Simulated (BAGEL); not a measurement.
# UHF/STO-3G (density fitting with qzvpp-jkfit) run of CH3N2OSi (SMILES N#C[SiH]([NH])O)

Aim: the vertical doublet–quartet gap of CH3N2OSi at UHF/STO-3G (density fitting with qzvpp-jkfit), from 2 runs. 

Program for the calculation: BAGEL 1.2.2.

3 further runs of the same task are left out: 1 that didn't finish, 2 set aside as unsound or not needed.

## Step 1: The molecule

CH3N2OSi has 8 atoms, charge 0, and is taken as a doublet. As SMILES, `N#C[SiH]([NH])O`. The coordinates come from a GFN2-xTB relaxation. This is one conformer, not always the lowest.

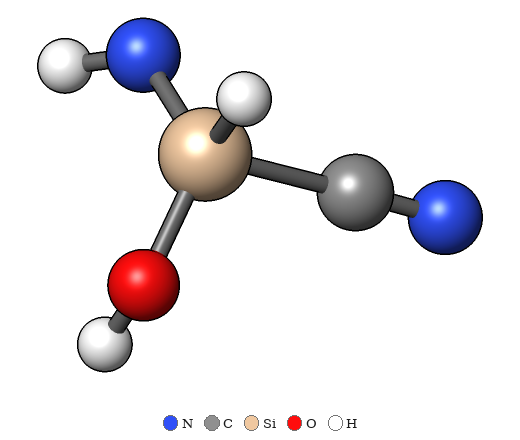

The structure, seen from a chosen angle (nitrogen blue, carbon grey, silicon light orange, oxygen red, hydrogen white).

## Step 2: The energy at UHF/STO-3G (density fitting with qzvpp-jkfit)

Contents of input.json:

```json
{ "bagel" : [

{
  "title" : "molecule",
  "basis" : "sto-3g",
  "df_basis" : "qzvpp-jkfit",
  "angstrom" : "true",
  "geometry" : [
    { "atom" : "N", "xyz" : [    1.174180,   -1.740930,    1.750500 ] },
    { "atom" : "C", "xyz" : [    0.703640,   -0.905060,    1.134490 ] },
    { "atom" : "Si", "xyz" : [   -0.120700,    0.475380,    0.112390 ] },
    { "atom" : "N", "xyz" : [    1.074950,    0.712190,   -1.022620 ] },
    { "atom" : "O", "xyz" : [   -1.648770,    0.013650,   -0.196260 ] },
    { "atom" : "H", "xyz" : [   -0.309480,    1.577110,    1.039680 ] },
    { "atom" : "H", "xyz" : [    1.029210,    0.540650,   -2.012820 ] },
    { "atom" : "H", "xyz" : [   -1.903030,   -0.672980,   -0.805350 ] }
  ]
},
{ "title" : "uhf", "nopen" : 1 },
{ "title" : "print", "file" : "orbitals.molden", "orbitals" : "true" }

]}
```

The run is started by

```
$ BAGEL_NUM_THREADS=1 BAGEL input.json > input.out
```

Standard output:

```text
* using 1 threads per process

  ===============================================================
  ===============================================================

  *** Geometry ***

  { "atom" : "N", "xyz" : [      2.218879,     -3.289881,      3.307966 ] },
  { "atom" : "C", "xyz" : [      1.329687,     -1.710316,      2.143875 ] },
  { "atom" : "Si", "xyz" : [     -0.228090,      0.898338,      0.212386 ] },
  { "atom" : "N", "xyz" : [      2.031361,      1.345844,     -1.932472 ] },
  { "atom" : "O", "xyz" : [     -3.115724,      0.025795,     -0.370878 ] },
  { "atom" : "H", "xyz" : [     -0.584832,      2.980306,      1.964710 ] },
  { "atom" : "H", "xyz" : [      1.944925,      1.021680,     -3.803679 ] },
  { "atom" : "H", "xyz" : [     -3.596206,     -1.271748,     -1.521891 ] },

  Number of auxiliary basis functions:      488

  Since a DF basis is specified, we compute 2- and 3-index integrals:
    o Being stored without compression. Storage requirement is 0.004 GB

  Number of basis functions:       32
  Number of electrons      :       45

    * METHOD: MOLECULE                             0.17

  *** Open-shell HF ***

  === Nuclear Repulsion ===
   200.6805650251

      * DIIS with orbital gradients will be used.

  === UHF iteration (sto-3g) ===
      0       -505.86152071          0.04919694           0.04
      1       -505.95662510          0.03858911           0.04
      2       -505.97848291          0.03443346           0.04
      3       -506.03828437          0.00126131           0.04
      4       -506.03874457          0.00035464           0.04
      5       -506.03881174          0.00006952           0.04
      6       -506.03882944          0.00002364           0.04
      7       -506.03883687          0.00001416           0.04
      8       -506.03884078          0.00001167           0.04
      9       -506.03884561          0.00000952           0.04
[... 18 lines of this table left out ...]
     28       -506.03888206          0.00000006           0.04
     29       -506.03888206          0.00000003           0.04
     30       -506.03888206          0.00000001           0.04
     31       -506.03888206          0.00000001           0.04
    * SCF iteration converged.

    * S^2 (UHF) is 0.7657

    * Permanent dipole moment:
           (    0.813824,    -0.634355,     1.496645) a.u.

    * METHOD: UHF                                  1.29

    * METHOD: PRINT                                0.00

  ===============================================================
```

Wall time 1.6 s (1 thread of Arm Neoverse V1, shared host).

## Step 3: The quartet at the same level

Contents of hf.json:

```json
{ "bagel": [

{
  "title": "molecule",
  "basis": "sto-3g",
  "df_basis": "qzvpp-jkfit",
  "angstrom": true,
  "geometry": [
    { "atom": "N", "xyz": [       1.174180,      -1.740930,       1.750500 ] },
    { "atom": "C", "xyz": [       0.703640,      -0.905060,       1.134490 ] },
    { "atom": "Si", "xyz": [      -0.120700,       0.475380,       0.112390 ] },
    { "atom": "N", "xyz": [       1.074950,       0.712190,      -1.022620 ] },
    { "atom": "O", "xyz": [      -1.648770,       0.013650,      -0.196260 ] },
    { "atom": "H", "xyz": [      -0.309480,       1.577110,       1.039680 ] },
    { "atom": "H", "xyz": [       1.029210,       0.540650,      -2.012820 ] },
    { "atom": "H", "xyz": [      -1.903030,      -0.672980,      -0.805350 ] }
  ]
},

{ "title": "uhf", "nopen": 3 },

{ "title": "print", "file": "orbitals.molden", "orbitals": true }

]}
```

The run is started by

```
$ BAGEL_NUM_THREADS=1 BAGEL hf.json > hf.out
```

Standard output:

```text
* using 1 threads per process

  ===============================================================
  ===============================================================

  *** Geometry ***

  { "atom" : "N", "xyz" : [      2.218879,     -3.289881,      3.307966 ] },
  { "atom" : "C", "xyz" : [      1.329687,     -1.710316,      2.143875 ] },
  { "atom" : "Si", "xyz" : [     -0.228090,      0.898338,      0.212386 ] },
  { "atom" : "N", "xyz" : [      2.031361,      1.345844,     -1.932472 ] },
  { "atom" : "O", "xyz" : [     -3.115724,      0.025795,     -0.370878 ] },
  { "atom" : "H", "xyz" : [     -0.584832,      2.980306,      1.964710 ] },
  { "atom" : "H", "xyz" : [      1.944925,      1.021680,     -3.803679 ] },
  { "atom" : "H", "xyz" : [     -3.596206,     -1.271748,     -1.521891 ] },

  Number of auxiliary basis functions:      488

  Since a DF basis is specified, we compute 2- and 3-index integrals:
    o Being stored without compression. Storage requirement is 0.004 GB

  Number of basis functions:       32
  Number of electrons      :       45

    * METHOD: MOLECULE                             0.17

  *** Open-shell HF ***

  === Nuclear Repulsion ===
   200.6805650251

      * DIIS with orbital gradients will be used.

  === UHF iteration (sto-3g) ===
      0       -505.39173456          0.04728349           0.04
      1       -504.55918628          0.08867168           0.04
      2       -502.91025523          0.11733405           0.04
      3       -505.34517867          0.04301438           0.04
      4       -505.62404389          0.02069309           0.04
      5       -505.75821452          0.01013913           0.04
      6       -505.79324498          0.00289432           0.04
      7       -505.79595792          0.00144612           0.04
      8       -505.79670857          0.00106913           0.04
      9       -505.79732651          0.00088376           0.04
[... 49 lines of this table left out ...]
     59       -505.79896092          0.00000002           0.04
     60       -505.79896092          0.00000002           0.04
     61       -505.79896092          0.00000001           0.04
     62       -505.79896092          0.00000001           0.04
    * SCF iteration converged.

    * S^2 (UHF) is 3.7744

    * Permanent dipole moment:
           (    0.705465,    -0.506512,     1.370435) a.u.

    * METHOD: UHF                                  2.56

    * METHOD: PRINT                                0.00

  ===============================================================
```

It took 2.9 s on 1 thread of Arm Neoverse V1, shared host.

## Step 4: What came out

At UHF/STO-3G (density fitting with qzvpp-jkfit):

| quantity | value |
| --- | --- |
| doublet: total energy | -506.03888 Eh |
| doublet: dipole moment | 4.62 D |
| doublet: ⟨S²⟩ | 0.766 |
| quartet: total energy | -505.79896 Eh |
| quartet: dipole moment | 4.12 D |
| quartet: ⟨S²⟩ | 3.774 |
| vertical energy of the quartet above the doublet | 6.529 eV |

**Reading.** At this shape the quartet lies 6.53 eV (630 kJ/mol) above the doublet. In a minimal basis such a difference can be off by several eV, whatever the method.
